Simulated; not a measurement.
CeEu₇Pt₁₆: single-point calculation (part 1 of 2)

The run: single-point calculation of CeEu₇Pt₁₆ (defect cell, 24 atoms in the cell). Method and program: DFT, LDA, plane waves, PAW.

The run did not end well.

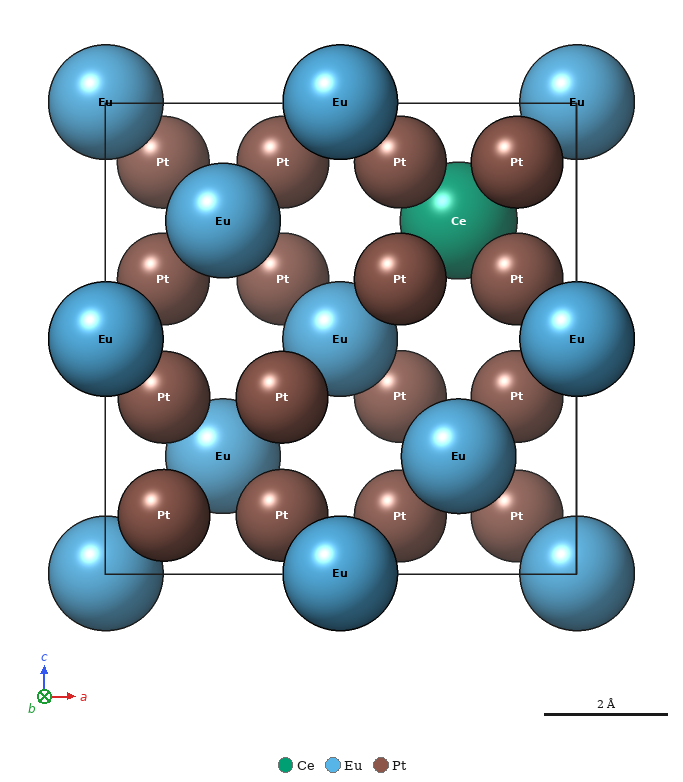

Figure 1. The input geometry (spheres-only view of the cell of the calculation, along the b axis). An atom can appear more than once, as a periodic image.

### Input
```yaml
crystal:
  lattice:
    - [7.6653304285, 0.0, 0.0]
    - [0.0, -7.6653304285, 0.0]
    - [0.0, 0.0, -7.6653304285]
  atoms:
    - { symbol: Ce, position: [0.7500811923, 0.7503763503, 0.7508238237], spin: 1.0 }
    - { symbol: Eu, position: [0.2500411912, 0.2503720043, 0.7508743404], spin: 7.36 }
    - { symbol: Eu, position: [0.249967625, 0.7502496718, 0.2508885552], spin: 7.36 }
    - { symbol: Eu, position: [0.7500834651, 0.2501999328, 0.2507957662], spin: 7.36 }
    - { symbol: Eu, position: [0.4988544799, 0.0015858212, 0.0021487231], spin: 7.36 }
    - { symbol: Eu, position: [0.0013797507, 0.4989179912, 0.0022213561], spin: 7.36 }
    - { symbol: Eu, position: [0.0014046673, 0.0016675311, 0.499512976], spin: 7.36 }
    - { symbol: Eu, position: [0.4985856106, 0.4989056477, 0.4993863461], spin: 7.36 }
    - { symbol: Pt, position: [0.1247313379, 0.375503566, 0.3760163671] }
    - { symbol: Pt, position: [0.6261481714, 0.8741962809, 0.3776747192] }
    - { symbol: Pt, position: [0.6262185014, 0.3771578978, 0.8748185208] }
    - { symbol: Pt, position: [0.1231743945, 0.8740610323, 0.8747165498] }
    - { symbol: Pt, position: [0.1248033712, 0.1249864128, 0.1253922621] }
    - { symbol: Pt, position: [0.6261494629, 0.6262771405, 0.1241291667] }
    - { symbol: Pt, position: [0.626041766, 0.1235169551, 0.626778136] }
    - { symbol: Pt, position: [0.1233171923, 0.6262925364, 0.6269091464] }
    - { symbol: Pt, position: [0.3752789978, 0.3755565318, 0.1254996341] }
    - { symbol: Pt, position: [0.8740327222, 0.8741319881, 0.1240163845] }
    - { symbol: Pt, position: [0.8739964612, 0.3770421597, 0.62685855] }
    - { symbol: Pt, position: [0.3770004559, 0.8742900612, 0.62692272] }
    - { symbol: Pt, position: [0.3752484079, 0.1249155049, 0.3760193536] }
    - { symbol: Pt, position: [0.8740139592, 0.626325668, 0.3777474213] }
    - { symbol: Pt, position: [0.8739527642, 0.1233289847, 0.8747406244] }
    - { symbol: Pt, position: [0.3770847642, 0.6264381816, 0.8748031228] }
basis:
  xc_grid: 2
kpoints:
  mp_grid: { grid: [3, 3, 3], shift: [0.0, 0.0, 0.0] }
hamiltonian:
  xc: lda
scf:
  occupations: { method: gaussian, width: 0.05 }
  lower_state_search: "off"
  mixing: { algorithm: msr1, beta: 0.3 }
output:
  forces: true
  eigenvalues: true
magnetization:
  spin_polarized: true
```

Run on 8 threads of Intel Xeon (Granite Rapids), 32 GiB of memory available, shared host.

Launch command:
```bash
dft run input.yaml --threads 8 --pin off --max-ram 14336MiB --backend cpu --events-out ev --progress --plain --runs-dir out
```

### The program's output
```
Engine: dft, x86_64-unknown-linux-gnu
Pseudopotentials: kind: paw
Pseudopotential: Ce, paw, valence charge 12, recommended cutoff 420 eV (normal), Ce.paw
Pseudopotential: Eu, paw, valence charge 17, recommended cutoff 420 eV (normal), Eu.paw
Pseudopotential: Pt, paw, valence charge 18, recommended cutoff 420 eV (normal), Pt.paw
Functional definition: SPW92
  exchange = slater_x
  correlation = pw_c
Crystal: 24 atoms, lattice volume = 450.394 Å³
Basis set: ecut = 420 eV, 8829 PW (Γ), exchange–correlation on 108×108×108 points (8 copies of the dense FFT grid, shifted against one another)
Bands: 283, of which v1, the nominal top of the filled ones, is band 210 counted from 1 (209 counted from 0)
Symmetry: 1 space group operations
Space group: P1 (ITA 1), of the structure as read, at distance tolerance 7.7e-5 Å
Magnetic group: BNS 1.1 (UNI 1), of the structure as read, at distance tolerance 7.7e-5 Å
k-points: 14 of 27 (time reversal used)
Non-local potential: Ce, projectors of the file, l = 0: 3, l = 1: 2, l = 2: 2, l = 3: 3
Non-local potential: Eu, projectors of the file, l = 0: 3, l = 1: 2, l = 2: 2, l = 3: 3
Non-local potential: Pt, projectors of the file, l = 0: 3, l = 1: 2, l = 2: 2, l = 3: 1
PAW form: soft (Blöchl's): semilocal exchange-correlation on the pseudo side does not see the compensation charge
PAW frozen core: Ce, regenerated for the run's functional, and the local potential with it (the file was generated under x = pbe(κ = 0.804, μ = 0.2195149727645171), c = pbe(β = 0.06672455060314922))
PAW frozen core: Eu, regenerated for the run's functional, and the local potential with it (the file was generated under x = pbe(κ = 0.804, μ = 0.2195149727645171), c = pbe(β = 0.06672455060314922))
PAW frozen core: Pt, regenerated for the run's functional, and the local potential with it (the file was generated under x = pbe(κ = 0.804, μ = 0.2195149727645171), c = pbe(β = 0.06672455060314922))
PAW one-centre angular grid: Ce, 590 points (default); XC on 64 Gauss nodes
PAW one-centre angular grid: Eu, 590 points (default); XC on 64 Gauss nodes
PAW one-centre angular grid: Pt, 590 points (default); XC on 64 Gauss nodes
Initial density: superposition of atomic densities (chi_scale 0.1, normalization cell, long waves kept (reshape's long-wave potential 0.07 eV rms))
Starting moments: Σ|m| = 52.52 μB on 8 of 24 sites
Initial wavefunctions: pseudopotential atomic-orbital guess
Functional: x = slater, c = lda
```

Timing: the run behind this (24 atoms in its input) was stopped at its time limit after 2.7 min of wall time on 8 threads of Intel Xeon 6975P-C (Granite Rapids). The machine was shared, and the program was a development build.
